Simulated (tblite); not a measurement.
# Geometry relaxation of C$_{5}$H$_{10}$O

- system: C$_{5}$H$_{10}$O, SMILES CCCCC=O
- method: GFN2-xTB geometry optimisation, gas phase (tblite 0.8.0)

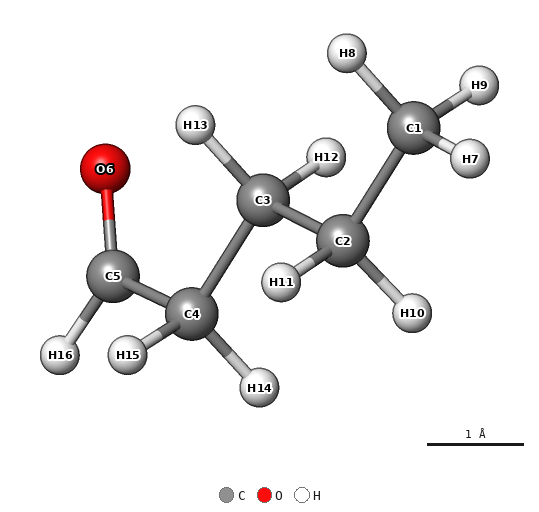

The structure as given in the input (ball-and-stick view, seen at a tilt; atoms are numbered from 1 in the order of the input).

The input:
```
{"job": {"xc": "GFN2-xTB", "basis": "xTB", "kind": "relax"}, "charge": 0, "multiplicity": 1}
C     -2.352700     0.250100     0.323800
C     -1.094600     0.064600    -0.495900
C      0.154600     0.009800     0.415400
C      1.418000    -0.172700    -0.413500
C      2.657400    -0.232300     0.462600
O      2.661400    -0.130000     1.674600
H     -3.231500     0.286600    -0.341400
H     -2.323100     1.196200     0.891500
H     -2.497700    -0.571800     1.035200
H     -1.171800    -0.871200    -1.056600
H     -0.998100     0.878600    -1.208800
H      0.040700    -0.806600     1.139400
H      0.211300     0.943400     1.002100
H      1.376400    -1.118100    -0.972800
H      1.542300     0.651100    -1.114900
H      3.600100    -0.368700    -0.086800
```

The first line tells a small driver script what to run in tblite; the rest is the geometry in Å.

Launch command:
```bash
OMP_NUM_THREADS=1 python <driver script> task.json out
```

What the program printed:
```
step      E/eV     max force
  0    -540.07881    1.443
  1    -540.10356    1.821
  2    -540.12388    0.241
  3    -540.12694    0.142
  4    -540.12919    0.078
  5    -540.12990    0.074
  6    -540.13053    0.056
  7    -540.13100    0.053
  8    -540.13126    0.035
  9    -540.13126    0.035
 10    -540.13132    0.028
 11    -540.13140    0.029
 12    -540.13143    0.018
 13    -540.13146    0.016
 14    -540.13149    0.015
 15    -540.13152    0.019
 16    -540.13155    0.017
 17    -540.13157    0.011
 18    -540.13158    0.013
 19    -540.13159    0.013
 20    -540.13159    0.008
 21    -540.13160    0.004
 22    -540.13160    0.004
```

Trajectory as extended XYZ (Å, eV, eV/Å), 12 frames, from step=0 to step=22:
```
16
Properties=species:S:1:pos:R:3:forces:R:3 step=0 energy=-540.07881
C    -2.3527    0.2501    0.3238   -0.6980   0.3120   0.1730
C    -1.0946    0.0646   -0.4959    0.4560  -0.2940   0.4750
C     0.1546    0.0098    0.4154   -0.6080   0.2910  -0.1240
C     1.4180   -0.1727   -0.4135    0.4680  -0.3120   0.6600
C     2.6574   -0.2323    0.4626   -0.4660   0.2500   1.2300
O     2.6614   -0.1300    1.6746   -0.0220  -0.1460  -1.4350
H    -3.2315    0.2866   -0.3414    0.2980  -0.0220   0.3060
H    -2.3231    1.1962    0.8915    0.0230  -0.4290  -0.2360
H    -2.4977   -0.5718    1.0352    0.0900   0.2250  -0.2080
H    -1.1718   -0.8712   -1.0566    0.0590   0.0420  -0.0120
H    -0.9981    0.8786   -1.2088    0.0630   0.1190  -0.0800
H     0.0407   -0.8066    1.1394    0.1060   0.0930  -0.2130
H     0.2113    0.9434    1.0021    0.0720  -0.3040  -0.2660
H     1.3764   -1.1181   -0.9728    0.0210   0.2390  -0.0150
H     1.5423    0.6511   -1.1149    0.0350  -0.0230  -0.1180
H     3.6001   -0.3687   -0.0868    0.1030  -0.0410  -0.1380
16
Properties=species:S:1:pos:R:3:forces:R:3 step=2 energy=-540.12388
C    -2.3657    0.2556    0.3270    0.1140  -0.0740  -0.0340
C    -1.0872    0.0598   -0.4863   -0.1900   0.0940  -0.0170
C     0.1429    0.0146    0.4129    0.0570  -0.0870   0.0060
C     1.4268   -0.1780   -0.3993   -0.1330   0.0970   0.0460
C     2.6489   -0.2288    0.4678    0.0960   0.0290   0.2050
O     2.6607   -0.1314    1.6643   -0.0260  -0.0150  -0.1780
H    -3.2260    0.2862   -0.3351   -0.0670   0.0080   0.0170
H    -2.3228    1.1873    0.8867   -0.0080  -0.0230  -0.0010
H    -2.4959   -0.5665    1.0306   -0.0050   0.0780  -0.0420
H    -1.1701   -0.8703   -1.0566    0.0620   0.0260   0.0410
H    -0.9965    0.8801   -1.2095    0.0480  -0.0910   0.1130
H     0.0431   -0.8041    1.1341    0.0350   0.0530  -0.1200
H     0.2129    0.9371    0.9960    0.0300  -0.0250  -0.0990
H     1.3772   -1.1123   -0.9728    0.0460   0.1420   0.0190
H     1.5434    0.6488   -1.1163    0.0470  -0.2140   0.1010
H     3.6008   -0.3694   -0.0897   -0.1050   0.0030  -0.0570
16
Properties=species:S:1:pos:R:3:forces:R:3 step=4 energy=-540.12919
C    -2.3642    0.2545    0.3257   -0.0450   0.0210  -0.0140
C    -1.0920    0.0614   -0.4855    0.0450  -0.0380  -0.0010
C     0.1426    0.0131    0.4118   -0.0390   0.0220  -0.0280
C     1.4237   -0.1760   -0.3952    0.0170  -0.0270   0.0320
C     2.6502   -0.2276    0.4696   -0.0530   0.0090  -0.0060
O     2.6600   -0.1317    1.6632    0.0230   0.0040   0.0670
H    -3.2280    0.2865   -0.3333   -0.0460   0.0040   0.0160
H    -2.3230    1.1853    0.8861   -0.0020   0.0050   0.0070
H    -2.4960   -0.5635    1.0290   -0.0070  -0.0120   0.0180
H    -1.1674   -0.8689   -1.0548    0.0270  -0.0020   0.0140
H    -0.9943    0.8775   -1.2054    0.0290   0.0190   0.0190
H     0.0447   -0.8028    1.1292    0.0090  -0.0470  -0.0170
H     0.2144    0.9356    0.9912    0.0160   0.0240  -0.0400
H     1.3793   -1.1058   -0.9720    0.0300   0.0370   0.0010
H     1.5457    0.6407   -1.1129    0.0440  -0.0220  -0.0050
H     3.5967   -0.3694   -0.0927   -0.0470   0.0030  -0.0620
16
Properties=species:S:1:pos:R:3:forces:R:3 step=6 energy=-540.13053
C    -2.3659    0.2549    0.3246   -0.0190  -0.0010   0.0090
C    -1.0922    0.0605   -0.4851    0.0050   0.0010  -0.0090
C     0.1408    0.0133    0.4105    0.0100  -0.0040   0.0220
C     1.4232   -0.1762   -0.3919    0.0100   0.0000  -0.0170
C     2.6483   -0.2267    0.4713   -0.0110  -0.0100   0.0180
O     2.6611   -0.1316    1.6652    0.0330   0.0050   0.0340
H    -3.2314    0.2868   -0.3318   -0.0340   0.0040   0.0040
H    -2.3233    1.1848    0.8862   -0.0030   0.0160   0.0030
H    -2.4964   -0.5627    1.0291   -0.0110  -0.0130   0.0120
H    -1.1648   -0.8689   -1.0536    0.0080  -0.0320  -0.0130
H    -0.9917    0.8775   -1.2028    0.0150   0.0290  -0.0100
H     0.0458   -0.8046    1.1261   -0.0060  -0.0300   0.0070
H     0.2158    0.9363    0.9871   -0.0030   0.0330  -0.0040
H     1.3819   -1.1016   -0.9718    0.0190  -0.0450  -0.0130
H     1.5491    0.6363   -1.1119    0.0360   0.0380  -0.0190
H     3.5921   -0.3691   -0.0973   -0.0480   0.0090  -0.0230
16
Properties=species:S:1:pos:R:3:forces:R:3 step=8 energy=-540.13126
C    -2.3678    0.2550    0.3244    0.0040  -0.0080   0.0060
C    -1.0922    0.0601   -0.4856   -0.0240   0.0120   0.0000
C     0.1404    0.0131    0.4108    0.0100  -0.0080   0.0060
C     1.4233   -0.1763   -0.3912   -0.0020   0.0050  -0.0170
C     2.6466   -0.2267    0.4738    0.0100  -0.0070   0.0110
O     2.6637   -0.1313    1.6679    0.0200   0.0000  -0.0160
H    -3.2355    0.2873   -0.3305    0.0000   0.0020   0.0140
H    -2.3236    1.1854    0.8864   -0.0060  -0.0050  -0.0100
H    -2.4974   -0.5630    1.0299   -0.0090   0.0070  -0.0070
H    -1.1628   -0.8706   -1.0536   -0.0020  -0.0020  -0.0090
H    -0.9893    0.8790   -1.2017    0.0000   0.0000  -0.0040
H     0.0461   -0.8074    1.1247   -0.0050   0.0110   0.0060
H     0.2165    0.9387    0.9844   -0.0100  -0.0020   0.0060
H     1.3846   -1.1018   -0.9724    0.0110  -0.0330   0.0030
H     1.5534    0.6359   -1.1122    0.0200   0.0230   0.0060
H     3.5864   -0.3684   -0.1013   -0.0180   0.0060   0.0060
16
Properties=species:S:1:pos:R:3:forces:R:3 step=10 energy=-540.13132
C    -2.3677    0.2549    0.3245   -0.0020  -0.0010   0.0010
C    -1.0925    0.0602   -0.4856   -0.0060   0.0000   0.0000
C     0.1405    0.0130    0.4109    0.0000   0.0010  -0.0040
C     1.4233   -0.1762   -0.3914    0.0030  -0.0040  -0.0100
C     2.6468   -0.2268    0.4740   -0.0010  -0.0050  -0.0190
O     2.6640   -0.1313    1.6677    0.0190   0.0010   0.0130
H    -3.2355    0.2873   -0.3303   -0.0010   0.0010   0.0120
H    -2.3237    1.1853    0.8862   -0.0050  -0.0030  -0.0070
H    -2.4976   -0.5629    1.0298   -0.0090   0.0010  -0.0020
H    -1.1628   -0.8706   -1.0537   -0.0030   0.0030  -0.0060
H    -0.9893    0.8790   -1.2018   -0.0020   0.0010  -0.0040
H     0.0460   -0.8073    1.1248   -0.0040   0.0060   0.0070
H     0.2163    0.9386    0.9845   -0.0090  -0.0030   0.0050
H     1.3847   -1.1023   -0.9723    0.0110  -0.0230   0.0060
H     1.5537    0.6362   -1.1121    0.0180   0.0200   0.0060
H     3.5862   -0.3683   -0.1012   -0.0090   0.0040   0.0000
16
Properties=species:S:1:pos:R:3:forces:R:3 step=12 energy=-540.13143
C    -2.3678    0.2547    0.3247   -0.0030   0.0010  -0.0030
C    -1.0931    0.0604   -0.4857    0.0120  -0.0050  -0.0050
C     0.1406    0.0130    0.4107   -0.0080   0.0010  -0.0090
C     1.4235   -0.1765   -0.3923    0.0020  -0.0050   0.0080
C     2.6468   -0.2271    0.4739   -0.0060   0.0010  -0.0170
O     2.6655   -0.1313    1.6674    0.0070   0.0010   0.0170
H    -3.2357    0.2874   -0.3294   -0.0120   0.0000  -0.0010
H    -2.3241    1.1851    0.8857   -0.0020   0.0070   0.0030
H    -2.4983   -0.5628    1.0296   -0.0050  -0.0060   0.0060
H    -1.1631   -0.8704   -1.0542   -0.0040   0.0050  -0.0030
H    -0.9895    0.8791   -1.2021   -0.0050  -0.0010   0.0010
H     0.0457   -0.8067    1.1253   -0.0010   0.0030   0.0000
H     0.2156    0.9384    0.9849   -0.0030  -0.0030  -0.0020
H     1.3856   -1.1041   -0.9719    0.0080   0.0050   0.0070
H     1.5552    0.6377   -1.1116    0.0110  -0.0050   0.0100
H     3.5855   -0.3680   -0.1012    0.0080  -0.0010  -0.0130
16
Properties=species:S:1:pos:R:3:forces:R:3 step=14 energy=-540.13149
C    -2.3681    0.2546    0.3246   -0.0030  -0.0020   0.0020
C    -1.0929    0.0602   -0.4860   -0.0130   0.0040   0.0000
C     0.1403    0.0130    0.4102    0.0030  -0.0030   0.0060
C     1.4236   -0.1768   -0.3921    0.0010   0.0040   0.0100
C     2.6468   -0.2272    0.4737    0.0150  -0.0010   0.0010
O     2.6666   -0.1313    1.6674    0.0020   0.0000   0.0000
H    -3.2365    0.2875   -0.3289   -0.0040  -0.0010  -0.0010
H    -2.3244    1.1855    0.8855    0.0000  -0.0010   0.0000
H    -2.4989   -0.5630    1.0299    0.0000   0.0040  -0.0020
H    -1.1634   -0.8701   -1.0547   -0.0030  -0.0030  -0.0060
H    -0.9898    0.8791   -1.2022   -0.0030   0.0010   0.0000
H     0.0455   -0.8062    1.1256   -0.0020   0.0010  -0.0040
H     0.2151    0.9381    0.9849   -0.0010   0.0010  -0.0060
H     1.3866   -1.1047   -0.9712    0.0040   0.0070   0.0020
H     1.5566    0.6381   -1.1107    0.0050  -0.0120   0.0070
H     3.5856   -0.3678   -0.1021   -0.0010   0.0000  -0.0080
16
Properties=species:S:1:pos:R:3:forces:R:3 step=16 energy=-540.13155
C    -2.3687    0.2546    0.3246   -0.0030   0.0000   0.0010
C    -1.0935    0.0601   -0.4864   -0.0140   0.0030   0.0020
C     0.1400    0.0129    0.4098    0.0010  -0.0020   0.0060
C     1.4240   -0.1770   -0.3912    0.0040   0.0030   0.0040
C     2.6476   -0.2273    0.4736    0.0120  -0.0010   0.0120
O     2.6682   -0.1314    1.6674    0.0080  -0.0010  -0.0050
H    -3.2378    0.2875   -0.3284    0.0040  -0.0010   0.0010
H    -2.3248    1.1857    0.8854    0.0000  -0.0070  -0.0020
H    -2.4998   -0.5631    1.0302    0.0030   0.0080  -0.0050
H    -1.1641   -0.8698   -1.0557   -0.0020  -0.0030  -0.0020
H    -0.9905    0.8793   -1.2024   -0.0030   0.0020   0.0000
H     0.0450   -0.8057    1.1256   -0.0040  -0.0070  -0.0020
H     0.2143    0.9379    0.9845    0.0000   0.0070  -0.0050
H     1.3881   -1.1048   -0.9703   -0.0010   0.0030  -0.0030
H     1.5587    0.6377   -1.1092   -0.0020  -0.0050  -0.0030
H     3.5857   -0.3676   -0.1037   -0.0030   0.0010   0.0000
16
Properties=species:S:1:pos:R:3:forces:R:3 step=18 energy=-540.13158
C    -2.3692    0.2546    0.3246    0.0010   0.0010  -0.0020
C    -1.0942    0.0601   -0.4865    0.0040  -0.0010   0.0000
C     0.1398    0.0128    0.4099   -0.0020   0.0010   0.0000
C     1.4244   -0.1771   -0.3904    0.0000  -0.0010  -0.0010
C     2.6485   -0.2274    0.4739   -0.0020   0.0000   0.0040
O     2.6696   -0.1315    1.6676    0.0120  -0.0010   0.0040
H    -3.2383    0.2875   -0.3282    0.0010   0.0000  -0.0020
H    -2.3250    1.1855    0.8853   -0.0010  -0.0010   0.0000
H    -2.5001   -0.5627    1.0301    0.0010   0.0010   0.0000
H    -1.1646   -0.8698   -1.0563   -0.0030   0.0020   0.0020
H    -0.9911    0.8794   -1.2024   -0.0030   0.0010   0.0010
H     0.0446   -0.8059    1.1255   -0.0040  -0.0050   0.0000
H     0.2139    0.9382    0.9840   -0.0010   0.0040  -0.0020
H     1.3888   -1.1045   -0.9699   -0.0020  -0.0010  -0.0020
H     1.5597    0.6372   -1.1086   -0.0040   0.0020  -0.0050
H     3.5857   -0.3675   -0.1047    0.0020   0.0000   0.0030
16
Properties=species:S:1:pos:R:3:forces:R:3 step=20 energy=-540.13159
C    -2.3694    0.2546    0.3245    0.0020   0.0000  -0.0010
C    -1.0944    0.0601   -0.4866    0.0070  -0.0010  -0.0010
C     0.1396    0.0128    0.4100    0.0000   0.0010  -0.0030
C     1.4246   -0.1771   -0.3900   -0.0020  -0.0010   0.0000
C     2.6489   -0.2275    0.4743   -0.0030   0.0010  -0.0040
O     2.6710   -0.1317    1.6679    0.0070  -0.0010   0.0040
H    -3.2385    0.2874   -0.3283   -0.0010   0.0000  -0.0030
H    -2.3251    1.1853    0.8853   -0.0010   0.0030   0.0010
H    -2.5001   -0.5625    1.0301    0.0000  -0.0040   0.0020
H    -1.1650   -0.8697   -1.0564   -0.0010   0.0020   0.0020
H    -0.9915    0.8796   -1.2023   -0.0010   0.0000   0.0010
H     0.0441   -0.8063    1.1254   -0.0020   0.0030  -0.0010
H     0.2137    0.9386    0.9835   -0.0020  -0.0020   0.0000
H     1.3889   -1.1043   -0.9699   -0.0010  -0.0010   0.0020
H     1.5598    0.6370   -1.1086   -0.0030   0.0010   0.0000
H     3.5858   -0.3675   -0.1049    0.0020   0.0000   0.0020
16
Properties=species:S:1:pos:R:3:forces:R:3 step=22 energy=-540.13160
C    -2.3694    0.2546    0.3244    0.0000   0.0000   0.0010
C    -1.0943    0.0601   -0.4867   -0.0010   0.0010   0.0000
C     0.1395    0.0128    0.4099    0.0010   0.0000  -0.0010
C     1.4246   -0.1771   -0.3899    0.0000   0.0000   0.0010
C     2.6491   -0.2275    0.4744    0.0020   0.0010  -0.0020
O     2.6721   -0.1318    1.6681    0.0010  -0.0010  -0.0020
H    -3.2386    0.2874   -0.3284    0.0020  -0.0010  -0.0010
H    -2.3253    1.1854    0.8853   -0.0010   0.0010   0.0000
H    -2.5001   -0.5625    1.0301    0.0000  -0.0010   0.0000
H    -1.1653   -0.8697   -1.0565    0.0000   0.0000   0.0000
H    -0.9918    0.8797   -1.2023    0.0010   0.0010  -0.0010
H     0.0438   -0.8063    1.1252   -0.0010   0.0030  -0.0010
H     0.2135    0.9387    0.9833   -0.0010  -0.0020   0.0010
H     1.3890   -1.1044   -0.9697   -0.0010   0.0000   0.0020
H     1.5598    0.6370   -1.1086   -0.0030  -0.0010   0.0020
H     3.5859   -0.3674   -0.1049    0.0010   0.0000   0.0000
```

Key numbers:

- outcome: converged
- total energy: −540.1316 eV
- hardware: 1 CPU thread, shared host
- peak memory: 0.19 GiB

Cost: the GFN2-xTB geometry optimisation behind this (16 atoms in its input) needed 0.11 s (wall time) on one thread of Arm Neoverse V2. The machine was shared, so the time is rough.
